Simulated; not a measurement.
# Calculations on GePH6Cl

## 1. Relaxation

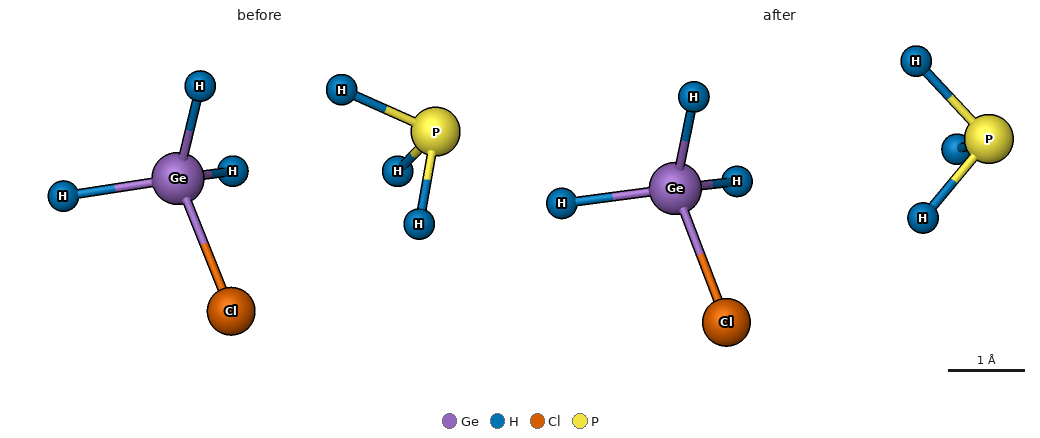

The structure of GePH6Cl before (left) and after (right) a relaxation, at one scale.

The picture is a ball-and-stick view, seen at a tilt.

The run was meant to prepare an end point of a later path (reaction) calculation, from a guessed geometry; whether the relaxed structure still is that end point isn't judged here.

All numbers below come from an electronic-structure code, RKS PBE0-D4/def2-SVP.

Input file:
```yaml
crystal:
  periodic: [false, false, false]
  atoms:
    - { symbol: Ge, position_ang: [-0.053, 0.152563, -0.036882] }
    - { symbol: H, position_ang: [-0.166861, 0.070199, 1.498351] }
    - { symbol: H, position_ang: [1.392926, -0.005284, -0.510054] }
    - { symbol: H, position_ang: [-0.695789, 1.433021, -0.597552] }
    - { symbol: Cl, position_ang: [-1.246286, -1.462221, -0.844118] }
    - { symbol: P, position_ang: [1.338789, -2.728272, 1.361962] }
    - { symbol: H, position_ang: [0.212905, -3.229794, 0.653144] }
    - { symbol: H, position_ang: [1.885411, -2.098742, 0.207346] }
    - { symbol: H, position_ang: [0.635704, -1.58237, 1.822503] }
basis:
  gaussian: { orbitals: def2-SVP }
hamiltonian:
  xc: pbe0
  dispersion: d4
relax:
  f_tol: 0.03
  max_steps: 50
```

Launched with:
```bash
dft run input.yaml --threads 2 --pin off --max-ram 3072MiB --backend cpu --events-out ev --progress --plain --runs-dir out
```

Describe what moved and what it gained.

Over 8 geometry steps the energy falls by 6.04 kcal/mol. The largest force component goes from 0.68 to 0.022 eV/Å. The largest move after the best rigid fit is that of H9, 0.81 Å. By element the largest moves are H 0.81 Å, P 0.46 Å, Cl 0.36 Å, Ge 0.33 Å. Among the contacts that change: Ge1–P6 3.492 → 4.229 Å, Ge1–H2 1.542 → 1.534 Å, P6–H7 1.422 → 1.429 Å, Ge1–H3 1.530 → 1.534 Å. Bond angles that change, for instance: H8–P6–H9 95.5° → 93.1°, H4–Ge1–Cl5 104.8° → 106.8°. Cost: 23 s on 2 threads of Intel(R) Xeon(R) Processor @ 2.70GHz, with other jobs on the host, peak memory 0.24 GiB.

## 2. Relaxation

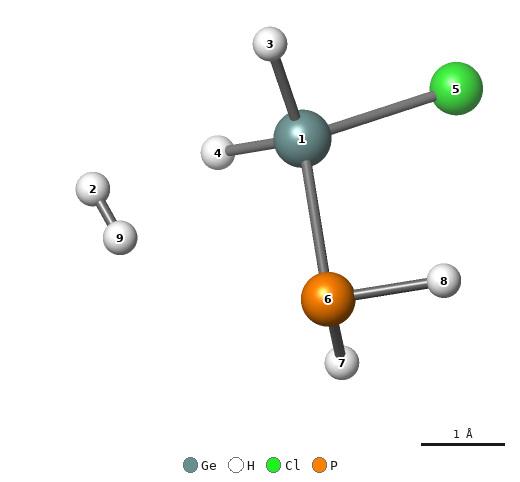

Starting structure of GePH6Cl. The picture is a ball-and-stick view, seen at a tilt.

The run was meant to prepare an end point of a later path (reaction) calculation, from a guessed geometry; whether the relaxed structure still is that end point isn't judged here.

Method: RKS PBE0-D4/def2-SVP.

Input file:
```yaml
crystal:
  periodic: [false, false, false]
  atoms:
    - { symbol: Ge, position_ang: [0.104221, -0.6315, -0.290715] }
    - { symbol: H, position_ang: [0.410874, 0.54797, 2.182555] }
    - { symbol: H, position_ang: [1.035607, 0.567815, -0.517497] }
    - { symbol: H, position_ang: [-1.221394, -0.197369, 0.347262] }
    - { symbol: Cl, position_ang: [-0.399193, -1.394248, -2.268868] }
    - { symbol: P, position_ang: [1.145639, -2.256028, 0.932753] }
    - { symbol: H, position_ang: [-0.043031, -3.037281, 1.041888] }
    - { symbol: H, position_ang: [1.602183, -2.949872, -0.227456] }
    - { symbol: H, position_ang: [0.668894, -0.100387, 2.354777] }
basis:
  gaussian: { orbitals: def2-SVP }
hamiltonian:
  xc: pbe0
  dispersion: d4
relax:
  f_tol: 0.03
  max_steps: 50
```

Command:
```bash
dft run input.yaml --threads 2 --pin off --max-ram 3072MiB --backend cpu --events-out ev --progress --plain --runs-dir out
```

> Predict the outcome.

The largest move after the best rigid fit is that of H7, 0.62 Å. Largest moves by element: H 0.62 Å, P 0.29 Å, Ge 0.16 Å, Cl 0.15 Å. Some distances before and after: H2–H9 0.719 → 0.762 Å, Ge1–P6 2.285 → 2.315 Å, Ge1–Cl5 2.179 → 2.174 Å. Among other motions, torsion angles change about Ge1–P6 by about 25°. After 11 geometry steps the energy has fallen by 14.0 kJ/mol. Largest force component: 1.7 eV/Å at the start, 0.021 eV/Å at the end. The forces were under the threshold at step 7 (counted from 0), but the run went on from there. The run took 33 s on 2 threads of Intel(R) Xeon(R) Processor @ 2.70GHz, on a shared host, peak memory 0.23 GiB.

The structure at the end:

```xyz
9

Ge    0.0272   -0.7524   -0.3595
H     0.5320    1.0134    2.5413
H     1.0504    0.3776   -0.5535
H    -1.2664   -0.2362    0.2891
Cl   -0.5134   -1.4500   -2.3462
P     0.9416   -2.4624    0.9053
H    -0.0842   -3.3840    0.5336
H     1.8164   -2.8728   -0.1463
H     0.8002    0.3160    2.6909
```

After the run, drawn alike:

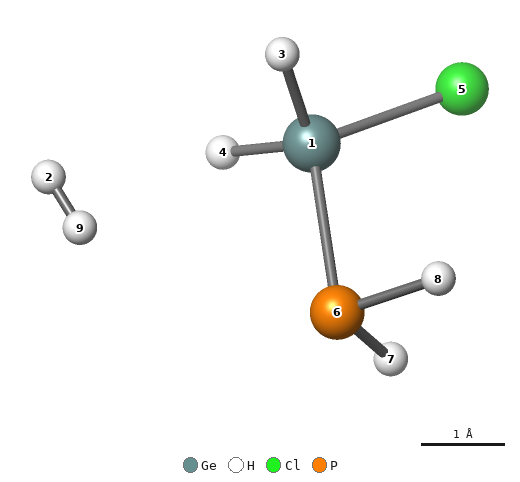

Limits of the set-up: the start holds two separate molecules, 2.6 Å apart at their closest, whose relative position is a soft coordinate.

## 3. Path

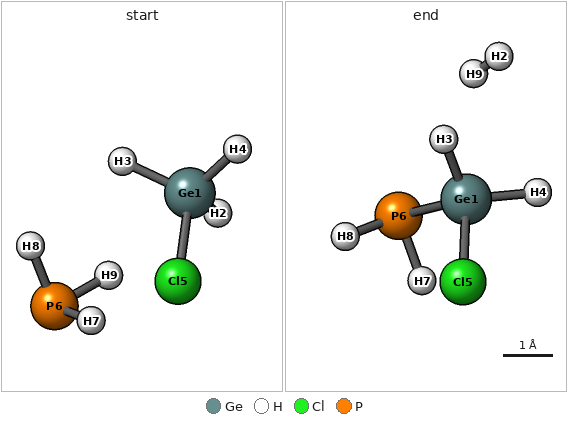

The two relaxed end points of a path for GePH₆Cl, made up at the start of GeH3Cl and PH3. The picture is a ball-and-stick view, seen from a free direction.

Computed with an electronic-structure code, RKS PBE0-D4/def2-SVP.

Settings: 9 movable images; climbing image; force threshold 0.05 eV/Å; iteration limit 60.

Start:
```xyz
9

Ge   -0.2558    0.3578   -0.1841
H    -0.4095    0.3054    1.3411
H     1.1920    0.0999   -0.6203
H    -0.7922    1.6757   -0.7596
Cl   -1.4758   -1.2312   -1.0130
P     1.4074   -3.1891    1.4096
H     0.2453   -2.9706    0.6070
H     2.2501   -2.4404    0.5305
H     1.1423   -2.0585    2.2434
```

End:
```xyz
9

Ge    0.0582   -0.6750   -0.3380
H     0.6770    0.8408    2.6798
H     1.1693    0.3806   -0.4502
H    -1.1959   -0.1033    0.3411
Cl   -0.5193   -1.1887   -2.3699
P     0.8236   -2.5355    0.8077
H    -0.2689   -3.3446    0.3700
H     1.6719   -2.9408   -0.2673
H     0.8879    0.1157    2.7814
```

Question: What barrier does the band find between them, and by what path?

Answer: Forward barrier 2.74 eV, backward barrier 2.75 eV, with image 4 at the top; the reaction energy is −0.01 eV. Breaking: Ge1–H2 (1.53 → 1.75 at the top → 3.43 Å), P6–H9 (1.43 → 1.68 at the top → 3.31 Å). Forming: Ge1–P6 (4.23 → 2.76 at the top → 2.32 Å), H2–H9 (2.97 → 1.19 at the top → 0.76 Å). The band converged in 29 iterations. The largest component of the band force went from 6.9 to 0.02 eV/Å. The climbing image converged on the top of the path. Its vibrational analysis gives one imaginary mode (1398i cm⁻¹), as a transition state must have.

Energies of the converged images:

| image | path (Å) | E (eV) |
| --- | --- | --- |
| 0 | 0.00 | 0.000 |
| 1 | 1.33 | 0.015 |
| 2 | 2.66 | 0.025 |
| 3 | 3.99 | 0.568 |
| 4 | 5.32 | 2.739 |
| 5 | 5.73 | 1.789 |
| 6 | 6.15 | 0.734 |
| 7 | 6.56 | 0.252 |
| 8 | 6.97 | 0.060 |
| 9 | 7.38 | -0.003 |
| 10 | 7.79 | -0.014 |

The geometry at the top of the path:

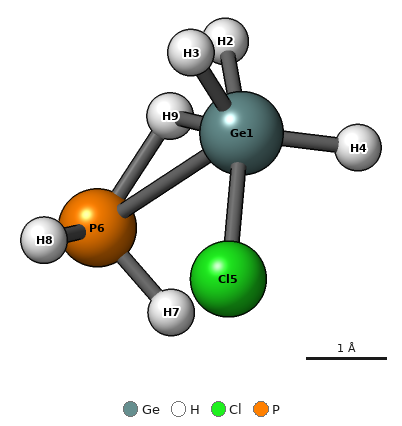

Limits of the set-up: the start holds two separate molecules, 2.9 Å apart at their closest, whose relative position is a soft coordinate.
